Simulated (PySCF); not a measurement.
Run report: C7H22Si3, NMR shielding calculation

System: C7H22Si3.
Method: GIAO PBE0/6-31G* NMR shielding, non-relativistic, gas phase (PySCF 2.14.0).

The geometry comes from this level: GFN2-xTB. Figures and captions count atoms from 1; the log counts them from 0 in places.

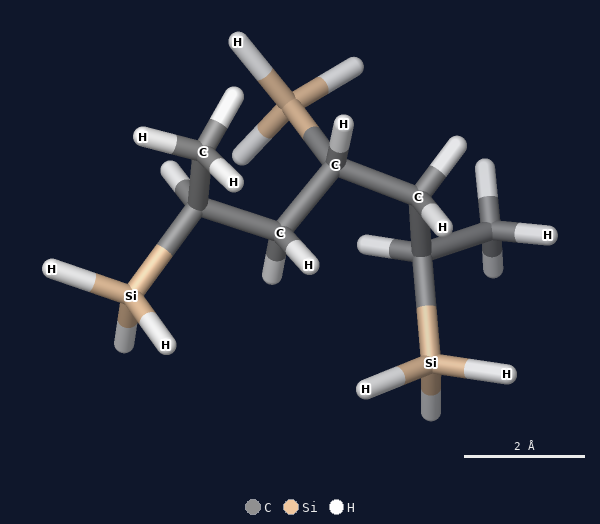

*The input geometry (stick view, seen at a tilt).*

Bond lengths as drawn: C–C 1.53 to 1.54 Å, C–H 1.09 to 1.10 Å, C–Si 1.91 Å and H–Si 1.46 to 1.47 Å.

Input file
```
{"job": {"xc": "PBE0", "basis": "6-31G*", "kind": "nmr", "pop": false}, "charge": 0, "multiplicity": 1}
C      2.691779     0.539036    -1.845730
C      2.305995     0.239095    -0.399011
Si     3.520826    -1.008259     0.385878
C      0.869771    -0.277279    -0.281893
C     -0.211515     0.716446    -0.711203
Si    -0.141043     2.347779     0.283128
C     -1.603090     0.073181    -0.672381
C     -2.109316    -0.299550     0.732296
C     -3.558103     0.157911     0.913599
Si    -1.982052    -2.168207     1.105521
H      2.561743    -0.345821    -2.466960
H      2.084752     1.340871    -2.262920
H      3.734089     0.846344    -1.908491
H      2.370289     1.177818     0.164637
H      3.165042    -1.210255     1.791866
H      3.444683    -2.286374    -0.326156
H      4.884165    -0.481384     0.290103
H      0.772729    -1.188156    -0.883355
H      0.687900    -0.557858     0.758646
H     -0.031620     0.967244    -1.763704
H     -1.457840     2.988650     0.262928
H      0.817762     3.269869    -0.333280
H      0.264914     2.113015     1.672204
H     -2.306812     0.780162    -1.122344
H     -1.599527    -0.813039    -1.317214
H     -1.510226     0.252066     1.465077
H     -3.918553    -0.078765     1.913026
H     -4.210561    -0.334672     0.194541
H     -3.645117     1.234727     0.769485
H     -2.849809    -2.887685     0.168076
H     -2.441544    -2.407745     2.476183
H     -0.614930    -2.667560     0.962463
```

The first line tells a small driver script what to run in PySCF; the rest is the geometry in Å.

Run as:
```bash
OMP_NUM_THREADS=1 python <driver script> task.json out
```

Output
```
coarse grid: 26120 points
cycle   1  E = -1147.6955490205  dE =  4.670e-01  |g| = 4.999e-01  |ddm| = 4.603e+00
cycle   2  E = -1147.6671771486  dE =  2.837e-02  |g| = 5.950e-01  |ddm| = 1.166e+00
cycle   3  E = -1147.7651505475  dE = -9.797e-02  |g| = 4.730e-02  |ddm| = 6.907e-01
cycle   4  E = -1147.7656072525  dE = -4.567e-04  |g| = 2.655e-02  |ddm| = 8.068e-02
cycle   5  E = -1147.7657852132  dE = -1.780e-04  |g| = 4.180e-03  |ddm| = 2.844e-02
cycle   6  E = -1147.7657895825  dE = -4.369e-06  |g| = 1.059e-03  |ddm| = 5.323e-03
final grid: 232424 points
cycle   7  E = -1147.6572168958  dE = -5.948e-05  |g| = 1.050e-02  |ddm| = 4.181e-02
cycle   8  E = -1147.6572010220  dE =  1.587e-05  |g| = 1.301e-02  |ddm| = 2.424e-02
cycle   9  E = -1147.6572474328  dE = -4.641e-05  |g| = 7.164e-04  |ddm| = 1.393e-02
cycle  10  E = -1147.6572475590  dE = -1.262e-07  |g| = 2.420e-04  |ddm| = 1.095e-03
cycle  11  E = -1147.6572475736  dE = -1.458e-08  |g| = 4.884e-05  |ddm| = 2.628e-04
cycle  12  E = -1147.6572475742  dE = -5.759e-10  |g| = 1.681e-05  |ddm| = 6.481e-05
```

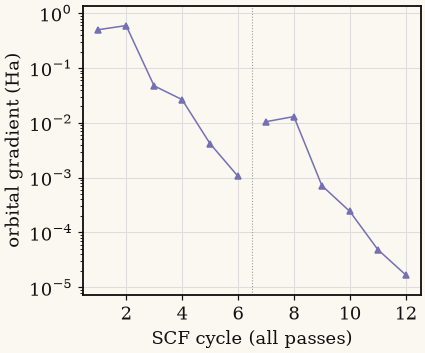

*Convergence of the self-consistent field: orbital gradient against the SCF cycle. The dotted line marks the change from a coarse to the final integration grid.*

The first 6 cycles use a coarse grid, the final grid takes over at cycle 7, and the field converges after 12 cycles in all.

```
converged SCF energy = -1147.6572475742

GIAO shielding tensors (ppm)
atom      isotropic    diamagn.    paramagn.     s11        s22        s33       span
  0 C      179.775     247.892     -68.118    166.389    177.917    195.019     28.630
  1 C      178.573     245.233     -66.660    170.771    178.666    186.283     15.512
  2 Si     444.440     883.304    -438.864    409.446    422.786    501.088     91.642
  3 C      157.115     250.631     -93.516    142.157    161.231    167.958     25.801
  4 C      172.708     244.733     -72.025    161.268    173.957    182.899     21.630
  5 Si     451.480     884.543    -433.063    413.963    445.453    495.025     81.062
  6 C      157.083     245.866     -88.782    144.550    155.309    171.391     26.841
  7 C      180.153     247.266     -67.113    166.163    182.941    191.354     25.191
  8 C      173.756     246.528     -72.772    153.803    172.920    194.546     40.743
  9 Si     443.276     884.049    -440.774    411.744    417.546    500.537     88.793
 10 H       31.733      31.347       0.386     28.414     29.192     37.592      9.178
 11 H       30.840      31.570      -0.730     25.165     31.379     35.976     10.810
 12 H       31.168      30.183       0.986     26.112     29.056     38.338     12.226
 13 H       31.331      32.942      -1.611     27.018     31.369     35.605      8.587
 14 H       28.339      31.130      -2.791     24.448     27.253     33.315      8.868
 15 H       28.492      30.765      -2.272     25.409     26.857     33.212      7.804
 16 H       28.332      29.780      -1.448     24.591     26.144     34.261      9.670
 17 H       30.934      36.666      -5.733     25.789     32.745     34.266      8.477
 18 H       30.254      37.574      -7.319     23.751     31.795     35.216     11.465
 19 H       30.578      33.839      -3.261     25.337     30.395     36.003     10.667
 20 H       28.414      32.073      -3.659     24.255     27.544     33.444      9.190
 21 H       28.278      31.747      -3.469     24.101     27.172     33.562      9.460
 22 H       28.345      32.847      -4.502     25.999     26.369     32.666      6.667
 23 H       30.540      34.267      -3.728     25.466     31.138     35.015      9.550
 24 H       30.480      34.241      -3.760     26.374     30.977     34.090      7.716
 25 H       31.429      34.697      -3.269     26.686     31.678     35.921      9.235
 26 H       31.203      29.423       1.779     26.097     29.023     38.488     12.390
 27 H       31.318      30.048       1.270     27.581     29.104     37.270      9.689
 28 H       30.977      30.577       0.400     25.449     30.580     36.901     11.453
 29 H       28.550      31.226      -2.676     25.575     26.447     33.629      8.054
 30 H       28.306      30.917      -2.610     24.795     25.898     34.227      9.432
 31 H       28.220      33.005      -4.785     23.344     29.253     32.062      8.717
```

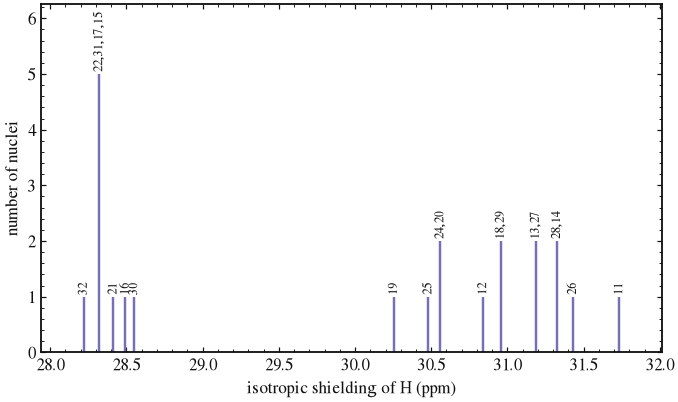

*Isotropic shieldings of the hydrogen nuclei in this fixed geometry, labelled by atom number; shielding grows to the right, so chemical shift grows to the left.*

The least shielded is H32 (28.2 ppm), the most shielded H11 (31.7 ppm).

Summary

```tsv
quantity	value
outcome	converged
total energy	−1147.657248 hartree
HOMO	−7.81 eV
LUMO	1.07 eV
dipole moment	0.98 D
isotropic shielding, C	157.1 to 180.2 ppm
isotropic shielding, Si	443.3 to 451.5 ppm
isotropic shielding, H	28.2 to 31.7 ppm
hardware	1 CPU thread, shared host
wall time	59 s
peak memory	1.3 GiB
```

Hardware used: one thread of Arm Neoverse V2. The machine was shared with other jobs.
